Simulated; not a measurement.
**Run report: CH8AlN, molecular dynamics (part 1 of 3)**

The run: molecular dynamics of CH8AlN. Method and program: RKS B3LYP-D4/def2-SVP.

It belongs to a series of runs on one base structure; here: dynamics from the highest image of the converged band. Figures and captions count atoms from 1; the log counts them from 0 in places.

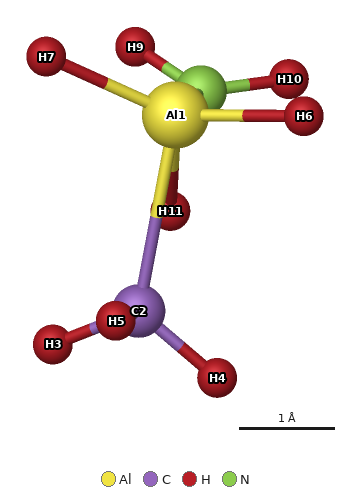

The input geometry (ball-and-stick view, seen at an oblique angle; atoms are numbered from 1 in the order of the input). Sticks mark near contacts. Bond lengths as drawn: Al–C 2.19 Å, Al–H 1.58 to 1.82 Å, Al–N 1.93 Å, C–H 1.10 to 1.11 Å and H–N 1.02 Å.

## Input file
```yaml
crystal:
  periodic: [false, false, false]
  atoms:
    - { symbol: Al, position_ang: [-0.006315, -0.41392, 0.138643] }
    - { symbol: C, position_ang: [-0.112552, 0.004245, 2.28288] }
    - { symbol: H, position_ang: [-1.020727, -0.063504, 2.903972] }
    - { symbol: H, position_ang: [0.775914, -0.09343, 2.926922] }
    - { symbol: H, position_ang: [-0.099654, 1.051537, 1.913541] }
    - { symbol: H, position_ang: [1.463642, -0.050599, -0.328827] }
    - { symbol: H, position_ang: [-1.318508, 0.165916, -0.536966] }
    - { symbol: "N", position_ang: [-0.192083, -2.23845, 0.738536] }
    - { symbol: H, position_ang: [-1.066765, -2.752597, 0.636539] }
    - { symbol: H, position_ang: [0.587074, -2.896347, 0.729894] }
    - { symbol: H, position_ang: [-0.179626, -1.30095, 1.716766] }
basis:
  gaussian: { orbitals: def2-SVP }
hamiltonian:
  xc: b3lyp
  dispersion: d4
md:
  timestep: 0.5
  n_steps: 200
  ensemble: nve
  temperature: 100.0
  initial_velocities: maxwell_boltzmann
  seed: 7312
```

Machine: 2 threads of Arm Neoverse V1, 24 GiB of memory available, shared host.

Launch command:
```bash
dft run input.yaml --threads 2 --pin off --max-ram 3072MiB --backend cpu --events-out ev --progress --plain --runs-dir out
```

## The program's output
```
Engine: dft, aarch64-unknown-linux-gnu
Functional definition: B3LYP
  parameter a0 = 0.2
  parameter ax = 0.72
  parameter ac = 0.81
  exchange = (1 - a0 - ax)*slater_x + ax*b88_x + a0*exact_x
  correlation = (1 - ac)*vwn_rpa_c + ac*lyp_c
934 factors; integrals over basis functions are off by at most 3.1e-4 eV
mean field evaluation 1: about -9241.6409 eV, gradient 6.4e1 eV
mean field evaluation 2: about -9233.6836 eV, gradient 8.3e1 eV
mean field evaluation 4: about -9250.4485 eV, gradient 5.0e0 eV
mean field evaluation 8: about -9250.5148 eV, gradient 1.3e-2 eV
mean field -9250.51483259 eV, -339.9501498737 hartree, gradient 1.7e-5 eV, S^2 0.000000; 0 other end points of the search recorded, 0 dependent functions left out
the calculation of the forces begins
reference -9250.51509338 eV, -339.9501594572 hartree; 17, 17 occupied and 69, 69 virtual orbitals, 934 factors
md step     0: t =     0.00 fs  T =   100.0 K  F+E_penalty+E_count = -9250.77971797 eV  E_kin = 0.116334 eV  conserved = -9250.66338397 eV  (23 SCF iters)
these checks for a lower state are left out or cut short: starts, cluster_reference, orbital_swaps, neighbouring_geometries, increment
934 factors; integrals over basis functions are off by at most 3.2e-4 eV
mean field evaluation 16: about -9250.5035 eV, gradient 1.3e-3 eV
mean field -9250.51109541 eV, -339.9500125347 hartree, gradient 2.9e-5 eV, S^2 0.000000; 0 other end points of the search recorded, 0 dependent functions left out
the calculation of the forces begins
reference -9250.51135619 eV, -339.9500221182 hartree; 17, 17 occupied and 69, 69 virtual orbitals, 934 factors
md step     1: t =     0.50 fs  T =    96.9 K  F+E_penalty+E_count = -9250.77608935 eV  E_kin = 0.112778 eV  conserved = -9250.66331116 eV  (25 SCF iters)
[... from here on the SCF iterations and repeated set-up lines of each step are left out, up to the last step ...]
md step     2: t =     1.00 fs  T =    88.7 K  F+E_penalty+E_count = -9250.76634930 eV  E_kin = 0.103237 eV  conserved = -9250.66311222 eV  (25 SCF iters)
md step     3: t =     1.50 fs  T =    78.0 K  F+E_penalty+E_count = -9250.75360818 eV  E_kin = 0.090744 eV  conserved = -9250.66286372 eV  (23 SCF iters)
md step     4: t =     2.00 fs  T =    68.0 K  F+E_penalty+E_count = -9250.74172918 eV  E_kin = 0.079062 eV  conserved = -9250.66266742 eV  (22 SCF iters)
md step     5: t =     2.50 fs  T =    61.2 K  F+E_penalty+E_count = -9250.73376305 eV  E_kin = 0.071163 eV  conserved = -9250.66260035 eV  (22 SCF iters)
md step     6: t =     3.00 fs  T =    58.5 K  F+E_penalty+E_count = -9250.73076660 eV  E_kin = 0.068091 eV  conserved = -9250.66267576 eV  (22 SCF iters)
md step     7: t =     3.50 fs  T =    59.1 K  F+E_penalty+E_count = -9250.73159341 eV  E_kin = 0.068753 eV  conserved = -9250.66284021 eV  (22 SCF iters)
md step     8: t =     4.00 fs  T =    60.8 K  F+E_penalty+E_count = -9250.73370258 eV  E_kin = 0.070695 eV  conserved = -9250.66300767 eV  (22 SCF iters)
md step     9: t =     4.50 fs  T =    61.4 K  F+E_penalty+E_count = -9250.73448276 eV  E_kin = 0.071380 eV  conserved = -9250.66310308 eV  (22 SCF iters)
md step    10: t =     5.00 fs  T =    59.6 K  F+E_penalty+E_count = -9250.73242275 eV  E_kin = 0.069331 eV  conserved = -9250.66309213 eV  (25 SCF iters)
md step    11: t =     5.50 fs  T =    55.6 K  F+E_penalty+E_count = -9250.72766964 eV  E_kin = 0.064684 eV  conserved = -9250.66298566 eV  (23 SCF iters)
md step    12: t =     6.00 fs  T =    50.8 K  F+E_penalty+E_count = -9250.72187245 eV  E_kin = 0.059043 eV  conserved = -9250.66282943 eV  (21 SCF iters)
md step    13: t =     6.50 fs  T =    47.1 K  F+E_penalty+E_count = -9250.71746922 eV  E_kin = 0.054784 eV  conserved = -9250.66268483 eV  (22 SCF iters)
md step    14: t =     7.00 fs  T =    46.5 K  F+E_penalty+E_count = -9250.71672067 eV  E_kin = 0.054113 eV  conserved = -9250.66260734 eV  (22 SCF iters)
md step    15: t =     7.50 fs  T =    50.0 K  F+E_penalty+E_count = -9250.72083776 eV  E_kin = 0.058211 eV  conserved = -9250.66262681 eV  (22 SCF iters)
md step    16: t =     8.00 fs  T =    57.4 K  F+E_penalty+E_count = -9250.72951379 eV  E_kin = 0.066777 eV  conserved = -9250.66273647 eV  (23 SCF iters)
md step    17: t =     8.50 fs  T =    67.2 K  F+E_penalty+E_count = -9250.74103566 eV  E_kin = 0.078141 eV  conserved = -9250.66289432 eV  (23 SCF iters)
md step    18: t =     9.00 fs  T =    77.3 K  F+E_penalty+E_count = -9250.75294819 eV  E_kin = 0.089911 eV  conserved = -9250.66303763 eV  (25 SCF iters)
md step    19: t =     9.50 fs  T =    85.9 K  F+E_penalty+E_count = -9250.76303891 eV  E_kin = 0.099932 eV  conserved = -9250.66310685 eV  (25 SCF iters)
md step    20: t =    10.00 fs  T =    92.1 K  F+E_penalty+E_count = -9250.77026678 eV  E_kin = 0.107196 eV  conserved = -9250.66307064 eV  (24 SCF iters)
md step    21: t =    10.50 fs  T =    96.5 K  F+E_penalty+E_count = -9250.77523576 eV  E_kin = 0.112291 eV  conserved = -9250.66294453 eV  (25 SCF iters)
md step    22: t =    11.00 fs  T =   100.7 K  F+E_penalty+E_count = -9250.77995270 eV  E_kin = 0.117166 eV  conserved = -9250.66278655 eV  (24 SCF iters)
md step    23: t =    11.50 fs  T =   106.8 K  F+E_penalty+E_count = -9250.78693858 eV  E_kin = 0.124269 eV  conserved = -9250.66266989 eV  (24 SCF iters)
md step    24: t =    12.00 fs  T =   116.4 K  F+E_penalty+E_count = -9250.79811542 eV  E_kin = 0.135469 eV  conserved = -9250.66264658 eV  (24 SCF iters)
md step    25: t =    12.50 fs  T =   130.0 K  F+E_penalty+E_count = -9250.81401775 eV  E_kin = 0.151290 eV  conserved = -9250.66272757 eV  (24 SCF iters)
md step    26: t =    13.00 fs  T =   146.8 K  F+E_penalty+E_count = -9250.83363084 eV  E_kin = 0.170740 eV  conserved = -9250.66289049 eV  (24 SCF iters)
md step    27: t =    13.50 fs  T =   164.7 K  F+E_penalty+E_count = -9250.85474485 eV  E_kin = 0.191641 eV  conserved = -9250.66310355 eV  (24 SCF iters)
md step    28: t =    14.00 fs  T =   181.5 K  F+E_penalty+E_count = -9250.87449000 eV  E_kin = 0.211153 eV  conserved = -9250.66333744 eV  (24 SCF iters)
md step    29: t =    14.50 fs  T =   194.5 K  F+E_penalty+E_count = -9250.88985290 eV  E_kin = 0.226295 eV  conserved = -9250.66355764 eV  (24 SCF iters)
md step    30: t =    15.00 fs  T =   201.6 K  F+E_penalty+E_count = -9250.89825711 eV  E_kin = 0.234550 eV  conserved = -9250.66370700 eV  (24 SCF iters)
md step    31: t =    15.50 fs  T =   201.8 K  F+E_penalty+E_count = -9250.89843505 eV  E_kin = 0.234734 eV  conserved = -9250.66370061 eV  (24 SCF iters)
md step    32: t =    16.00 fs  T =   196.1 K  F+E_penalty+E_count = -9250.89161828 eV  E_kin = 0.228157 eV  conserved = -9250.66346151 eV  (24 SCF iters)
md step    33: t =    16.50 fs  T =   188.7 K  F+E_penalty+E_count = -9250.88249772 eV  E_kin = 0.219498 eV  conserved = -9250.66300018 eV  (24 SCF iters)
md step    34: t =    17.00 fs  T =   186.0 K  F+E_penalty+E_count = -9250.87882513 eV  E_kin = 0.216342 eV  conserved = -9250.66248310 eV  (24 SCF iters)
md step    35: t =    17.50 fs  T =   194.8 K  F+E_penalty+E_count = -9250.88878024 eV  E_kin = 0.226592 eV  conserved = -9250.66218791 eV  (24 SCF iters)
md step    36: t =    18.00 fs  T =   218.8 K  F+E_penalty+E_count = -9250.91688164 eV  E_kin = 0.254567 eV  conserved = -9250.66231453 eV  (24 SCF iters)
md step    37: t =    18.50 fs  T =   256.4 K  F+E_penalty+E_count = -9250.96114349 eV  E_kin = 0.298332 eV  conserved = -9250.66281106 eV  (24 SCF iters)
md step    38: t =    19.00 fs  T =   301.3 K  F+E_penalty+E_count = -9251.01388520 eV  E_kin = 0.350477 eV  conserved = -9250.66340868 eV  (24 SCF iters, 3 dispersion substeps)
md step    39: t =    19.50 fs  T =   345.4 K  F+E_penalty+E_count = -9251.06568347 eV  E_kin = 0.401849 eV  conserved = -9250.66383474 eV  (24 SCF iters, 3 dispersion substeps)
md step    40: t =    20.00 fs  T =   382.9 K  F+E_penalty+E_count = -9251.10946190 eV  E_kin = 0.445478 eV  conserved = -9250.66398437 eV  (24 SCF iters, 3 dispersion substeps)
md step    41: t =    20.50 fs  T =   411.1 K  F+E_penalty+E_count = -9251.14222158 eV  E_kin = 0.478302 eV  conserved = -9250.66391992 eV  (24 SCF iters, 3 dispersion substeps)
md step    42: t =    21.00 fs  T =   430.3 K  F+E_penalty+E_count = -9251.16430363 eV  E_kin = 0.500543 eV  conserved = -9250.66376087 eV  (24 SCF iters, 3 dispersion substeps)
md step    43: t =    21.50 fs  T =   441.9 K  F+E_penalty+E_count = -9251.17770712 eV  E_kin = 0.514121 eV  conserved = -9250.66358609 eV  (24 SCF iters, 3 dispersion substeps)
md step    44: t =    22.00 fs  T =   448.3 K  F+E_penalty+E_count = -9251.18490437 eV  E_kin = 0.521496 eV  conserved = -9250.66340813 eV  (24 SCF iters, 3 dispersion substeps)
md step    45: t =    22.50 fs  T =   451.6 K  F+E_penalty+E_count = -9251.18858572 eV  E_kin = 0.525380 eV  conserved = -9250.66320579 eV  (24 SCF iters, 3 dispersion substeps)
md step    46: t =    23.00 fs  T =   454.7 K  F+E_penalty+E_count = -9251.19190805 eV  E_kin = 0.528941 eV  conserved = -9250.66296739 eV  (24 SCF iters, 3 dispersion substeps)
md step    47: t =    23.50 fs  T =   460.7 K  F+E_penalty+E_count = -9251.19861735 eV  E_kin = 0.535904 eV  conserved = -9250.66271381 eV  (24 SCF iters, 3 dispersion substeps)
md step    48: t =    24.00 fs  T =   472.9 K  F+E_penalty+E_count = -9251.21269356 eV  E_kin = 0.550197 eV  conserved = -9250.66249637 eV  (24 SCF iters, 3 dispersion substeps)
md step    49: t =    24.50 fs  T =   494.4 K  F+E_penalty+E_count = -9251.23753315 eV  E_kin = 0.575150 eV  conserved = -9250.66238284 eV  (24 SCF iters, 3 dispersion substeps)
md step    50: t =    25.00 fs  T =   526.5 K  F+E_penalty+E_count = -9251.27489032 eV  E_kin = 0.612450 eV  conserved = -9250.66243982 eV  (24 SCF iters, 3 dispersion substeps)
md step    51: t =    25.50 fs  T =   568.3 K  F+E_penalty+E_count = -9251.32386073 eV  E_kin = 0.661147 eV  conserved = -9250.66271420 eV  (24 SCF iters, 3 dispersion substeps)
md step    52: t =    26.00 fs  T =   616.3 K  F+E_penalty+E_count = -9251.38021455 eV  E_kin = 0.717003 eV  conserved = -9250.66321118 eV  (24 SCF iters, 3 dispersion substeps)
md step    53: t =    26.50 fs  T =   664.1 K  F+E_penalty+E_count = -9251.43642947 eV  E_kin = 0.772562 eV  conserved = -9250.66386723 eV  (24 SCF iters, 3 dispersion substeps)
md step    54: t =    27.00 fs  T =   703.4 K  F+E_penalty+E_count = -9251.48282027 eV  E_kin = 0.818295 eV  conserved = -9250.66452512 eV  (24 SCF iters, 3 dispersion substeps)
md step    55: t =    27.50 fs  T =   726.5 K  F+E_penalty+E_count = -9251.51009340 eV  E_kin = 0.845161 eV  conserved = -9250.66493218 eV  (24 SCF iters, 3 dispersion substeps)
md step    56: t =    28.00 fs  T =   729.3 K  F+E_penalty+E_count = -9251.51323774 eV  E_kin = 0.848430 eV  conserved = -9250.66480744 eV  (24 SCF iters, 3 dispersion substeps)
md step    57: t =    28.50 fs  T =   714.8 K  F+E_penalty+E_count = -9251.49559135 eV  E_kin = 0.831573 eV  conserved = -9250.66401803 eV  (24 SCF iters, 3 dispersion substeps)
md step    58: t =    29.00 fs  T =   694.2 K  F+E_penalty+E_count = -9251.47041093 eV  E_kin = 0.807613 eV  conserved = -9250.66279830 eV  (24 SCF iters, 3 dispersion substeps)
md step    59: t =    29.50 fs  T =   683.5 K  F+E_penalty+E_count = -9251.45691203 eV  E_kin = 0.795138 eV  conserved = -9250.66177407 eV  (24 SCF iters, 3 dispersion substeps)
md step    60: t =    30.00 fs  T =   695.6 K  F+E_penalty+E_count = -9251.47079720 eV  E_kin = 0.809209 eV  conserved = -9250.66158870 eV  (24 SCF iters, 3 dispersion substeps)
md step    61: t =    30.50 fs  T =   732.8 K  F+E_penalty+E_count = -9251.51484679 eV  E_kin = 0.852473 eV  conserved = -9250.66237415 eV  (23 SCF iters, 3 dispersion substeps)
md step    62: t =    31.00 fs  T =   785.1 K  F+E_penalty+E_count = -9251.57701713 eV  E_kin = 0.913377 eV  conserved = -9250.66363988 eV  (24 SCF iters, 3 dispersion substeps)
md step    63: t =    31.50 fs  T =   836.3 K  F+E_penalty+E_count = -9251.63759905 eV  E_kin = 0.972896 eV  conserved = -9250.66470262 eV  (24 SCF iters, 3 dispersion substeps)
md step    64: t =    32.00 fs  T =   871.9 K  F+E_penalty+E_count = -9251.67945897 eV  E_kin = 1.014307 eV  conserved = -9250.66515228 eV  (24 SCF iters, 3 dispersion substeps)
md step    65: t =    32.50 fs  T =   885.0 K  F+E_penalty+E_count = -9251.69457229 eV  E_kin = 1.029606 eV  conserved = -9250.66496613 eV  (24 SCF iters, 3 dispersion substeps)
md step    66: t =    33.00 fs  T =   877.2 K  F+E_penalty+E_count = -9251.68481741 eV  E_kin = 1.020460 eV  conserved = -9250.66435754 eV  (24 SCF iters, 3 dispersion substeps)
md step    67: t =    33.50 fs  T =   855.6 K  F+E_penalty+E_count = -9251.65897035 eV  E_kin = 0.995373 eV  conserved = -9250.66359775 eV  (24 SCF iters, 3 dispersion substeps)
md step    68: t =    34.00 fs  T =   830.1 K  F+E_penalty+E_count = -9251.62855405 eV  E_kin = 0.965642 eV  conserved = -9250.66291225 eV  (24 SCF iters, 3 dispersion substeps)
md step    69: t =    34.50 fs  T =   809.6 K  F+E_penalty+E_count = -9251.60422805 eV  E_kin = 0.941784 eV  conserved = -9250.66244430 eV  (24 SCF iters, 3 dispersion substeps)
md step    70: t =    35.00 fs  T =   800.4 K  F+E_penalty+E_count = -9251.59340330 eV  E_kin = 0.931150 eV  conserved = -9250.66225357 eV  (24 SCF iters, 3 dispersion substeps)
md step    71: t =    35.50 fs  T =   805.3 K  F+E_penalty+E_count = -9251.59917832 eV  E_kin = 0.936845 eV  conserved = -9250.66233304 eV  (24 SCF iters, 3 dispersion substeps)
md step    72: t =    36.00 fs  T =   823.3 K  F+E_penalty+E_count = -9251.62037053 eV  E_kin = 0.957736 eV  conserved = -9250.66263427 eV  (24 SCF iters, 3 dispersion substeps)
md step    73: t =    36.50 fs  T =   850.3 K  F+E_penalty+E_count = -9251.65226907 eV  E_kin = 0.989179 eV  conserved = -9250.66308961 eV  (24 SCF iters, 3 dispersion substeps)
md step    74: t =    37.00 fs  T =   880.4 K  F+E_penalty+E_count = -9251.68776746 eV  E_kin = 1.024148 eV  conserved = -9250.66361985 eV  (24 SCF iters, 3 dispersion substeps)
md step    75: t =    37.50 fs  T =   906.5 K  F+E_penalty+E_count = -9251.71872655 eV  E_kin = 1.054599 eV  conserved = -9250.66412713 eV  (24 SCF iters, 3 dispersion substeps)
md step    76: t =    38.00 fs  T =   922.5 K  F+E_penalty+E_count = -9251.73763904 eV  E_kin = 1.073159 eV  conserved = -9250.66447991 eV  (24 SCF iters, 3 dispersion substeps)
md step    77: t =    38.50 fs  T =   924.3 K  F+E_penalty+E_count = -9251.73974977 eV  E_kin = 1.075233 eV  conserved = -9250.66451630 eV  (24 SCF iters, 3 dispersion substeps)
md step    78: t =    39.00 fs  T =   912.3 K  F+E_penalty+E_count = -9251.72547616 eV  E_kin = 1.061368 eV  conserved = -9250.66410802 eV  (24 SCF iters, 3 dispersion substeps)
md step    79: t =    39.50 fs  T =   892.9 K  F+E_penalty+E_count = -9251.70207894 eV  E_kin = 1.038776 eV  conserved = -9250.66330257 eV  (24 SCF iters, 3 dispersion substeps)
md step    80: t =    40.00 fs  T =   876.9 K  F+E_penalty+E_count = -9251.68252897 eV  E_kin = 1.020086 eV  conserved = -9250.66244269 eV  (24 SCF iters, 3 dispersion substeps)
md step    81: t =    40.50 fs  T =   875.1 K  F+E_penalty+E_count = -9251.68010771 eV  E_kin = 1.018063 eV  conserved = -9250.66204485 eV  (23 SCF iters, 3 dispersion substeps)
md step    82: t =    41.00 fs  T =   892.6 K  F+E_penalty+E_count = -9251.70078551 eV  E_kin = 1.038384 eV  conserved = -9250.66240185 eV  (24 SCF iters, 3 dispersion substeps)
md step    83: t =    41.50 fs  T =   924.7 K  F+E_penalty+E_count = -9251.73905682 eV  E_kin = 1.075764 eV  conserved = -9250.66329331 eV  (24 SCF iters, 3 dispersion substeps)
md step    84: t =    42.00 fs  T =   960.2 K  F+E_penalty+E_count = -9251.78118726 eV  E_kin = 1.117016 eV  conserved = -9250.66417167 eV  (24 SCF iters, 3 dispersion substeps)
md step    85: t =    42.50 fs  T =   987.4 K  F+E_penalty+E_count = -9251.81326816 eV  E_kin = 1.148662 eV  conserved = -9250.66460662 eV  (24 SCF iters, 3 dispersion substeps)
md step    86: t =    43.00 fs  T =   999.9 K  F+E_penalty+E_count = -9251.82779414 eV  E_kin = 1.163276 eV  conserved = -9250.66451808 eV  (24 SCF iters, 3 dispersion substeps)
md step    87: t =    43.50 fs  T =   998.1 K  F+E_penalty+E_count = -9251.82520363 eV  E_kin = 1.161112 eV  conserved = -9250.66409166 eV  (24 SCF iters, 3 dispersion substeps)
md step    88: t =    44.00 fs  T =   986.6 K  F+E_penalty+E_count = -9251.81134078 eV  E_kin = 1.147759 eV  conserved = -9250.66358183 eV  (24 SCF iters, 3 dispersion substeps)
md step    89: t =    44.50 fs  T =   971.8 K  F+E_penalty+E_count = -9251.79366183 eV  E_kin = 1.130488 eV  conserved = -9250.66317347 eV  (24 SCF iters, 3 dispersion substeps)
md step    90: t =    45.00 fs  T =   958.8 K  F+E_penalty+E_count = -9251.77834185 eV  E_kin = 1.115406 eV  conserved = -9250.66293625 eV  (24 SCF iters, 3 dispersion substeps)
md step    91: t =    45.50 fs  T =   950.9 K  F+E_penalty+E_count = -9251.76907811 eV  E_kin = 1.106232 eV  conserved = -9250.66284577 eV  (24 SCF iters, 3 dispersion substeps)
md step    92: t =    46.00 fs  T =   949.4 K  F+E_penalty+E_count = -9251.76734199 eV  E_kin = 1.104506 eV  conserved = -9250.66283646 eV  (24 SCF iters, 3 dispersion substeps)
md step    93: t =    46.50 fs  T =   954.5 K  F+E_penalty+E_count = -9251.77329977 eV  E_kin = 1.110442 eV  conserved = -9250.66285795 eV  (24 SCF iters, 3 dispersion substeps)
md step    94: t =    47.00 fs  T =   965.9 K  F+E_penalty+E_count = -9251.78654754 eV  E_kin = 1.123636 eV  conserved = -9250.66291198 eV  (24 SCF iters, 3 dispersion substeps)
md step    95: t =    47.50 fs  T =   982.6 K  F+E_penalty+E_count = -9251.80610192 eV  E_kin = 1.143050 eV  conserved = -9250.66305196 eV  (24 SCF iters, 3 dispersion substeps)
md step    96: t =    48.00 fs  T =  1002.6 K  F+E_penalty+E_count = -9251.82966003 eV  E_kin = 1.166322 eV  conserved = -9250.66333801 eV  (24 SCF iters, 3 dispersion substeps)
md step    97: t =    48.50 fs  T =  1022.1 K  F+E_penalty+E_count = -9251.85281888 eV  E_kin = 1.189058 eV  conserved = -9250.66376058 eV  (24 SCF iters, 3 dispersion substeps)
md step    98: t =    49.00 fs  T =  1036.0 K  F+E_penalty+E_count = -9251.86937702 eV  E_kin = 1.205196 eV  conserved = -9250.66418057 eV  (24 SCF iters, 3 dispersion substeps)
md step    99: t =    49.50 fs  T =  1039.4 K  F+E_penalty+E_count = -9251.87352840 eV  E_kin = 1.209174 eV  conserved = -9250.66435420 eV  (24 SCF iters, 3 dispersion substeps)
md step   100: t =    50.00 fs  T =  1031.0 K  F+E_penalty+E_count = -9251.86346679 eV  E_kin = 1.199388 eV  conserved = -9250.66407880 eV  (24 SCF iters, 3 dispersion substeps)
md step   101: t =    50.50 fs  T =  1015.0 K  F+E_penalty+E_count = -9251.84419120 eV  E_kin = 1.180798 eV  conserved = -9250.66339293 eV  (24 SCF iters, 3 dispersion substeps)
md step   102: t =    51.00 fs  T =  1000.6 K  F+E_penalty+E_count = -9251.82664713 eV  E_kin = 1.163996 eV  conserved = -9250.66265152 eV  (24 SCF iters, 3 dispersion substeps)
md step   103: t =    51.50 fs  T =   997.1 K  F+E_penalty+E_count = -9251.82231705 eV  E_kin = 1.160000 eV  conserved = -9250.66231718 eV  (24 SCF iters, 3 dispersion substeps)
md step   104: t =    52.00 fs  T =  1009.0 K  F+E_penalty+E_count = -9251.83639958 eV  E_kin = 1.173806 eV  conserved = -9250.66259346 eV  (24 SCF iters, 3 dispersion substeps)
```

Cost: the B3LYP-D4/def2-SVP dynamics run behind this (11 atoms in its input) took 4.9 min of wall time on 2 threads of Arm Neoverse V1. The machine was shared, so the time is rough. The program was a development build.
